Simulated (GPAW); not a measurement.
# Polarising In2Te2 monolayer with a field along the normal

The dipole of the cell at several fields, atoms fixed. What does the strongest field give, and what length does the slope stand for?

**Method.** GPAW 26.7.0, plane waves (400 eV), PAW setups, PBE, 9×9 mesh, a dipole layer in the vacuum; geometry relaxed without an applied field with GPAW. The cell's area is 16.51 Å², and e/ε0 = 180.95 V Å.

The runs, one held back:

```
field (V/Å)  dipole (e Å)
       −0.2       −0.1439
       −0.1       −0.0719
      −0.05       −0.0360
       0.05        0.0360
        0.1        0.0719
        0.2        0.1439
        0.3             ?
```

Q: What is the dipole at 0.3 V/Å?

Worked answer. A line through the 6 points has the slope α = 0.719 e Å per V/Å and the intercept p₀ = 0.0000 e Å (r.m.s. residual 3.1e−05). At 0.3 V/Å it gives p = 0.0000 + 0.719 × 0.3 = 0.2158 e Å; the run gives 0.2159 e Å, so the response stays linear to 0.0 % of the induced part. Dividing by ε0 and the area: α/(ε0 A) = 0.719 × 180.95 / 16.51 = 7.89 Å, against 5.58 Å between the outer nuclei. For a gapped layer this length is t(1 − 1/ε), so it fixes ε only once a thickness t is chosen.

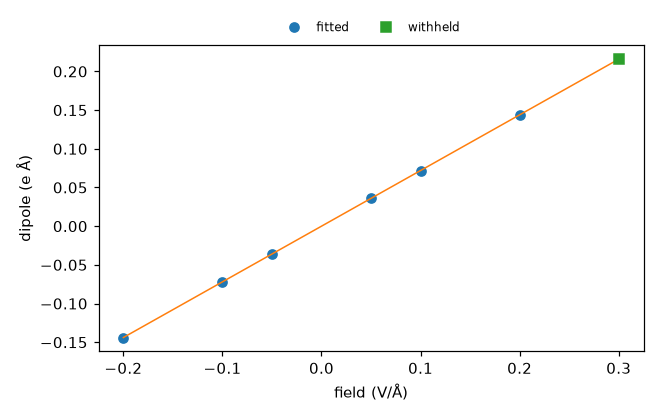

The line and the withheld run.

**Limits.** This is the electronic response alone; ions that move would add to it in polar layers. No run was spin-polarised, so magnetic states weren't tested. Spin-orbit coupling is left out, which matters for the heavier atoms here.

Measured cost of this study's runs, whether or not they are used above (GPAW, PBE, InTe, 4 atoms, k-mesh 9×9), all on 1 thread of Arm Neoverse V2, shared host:

| run | cutoff | runs | wall time |
| --- | --- | --- | --- |
| relaxation | 600 eV | 1 | 11 min |
| whole script | 400 eV | 8 | 46 s to 2.7 min each |

[Logs are printed without paths, hosts, clocks, repeated set-up lines and the standing remarks that a program may print on its own settings, such as how far it seeks lower states.]
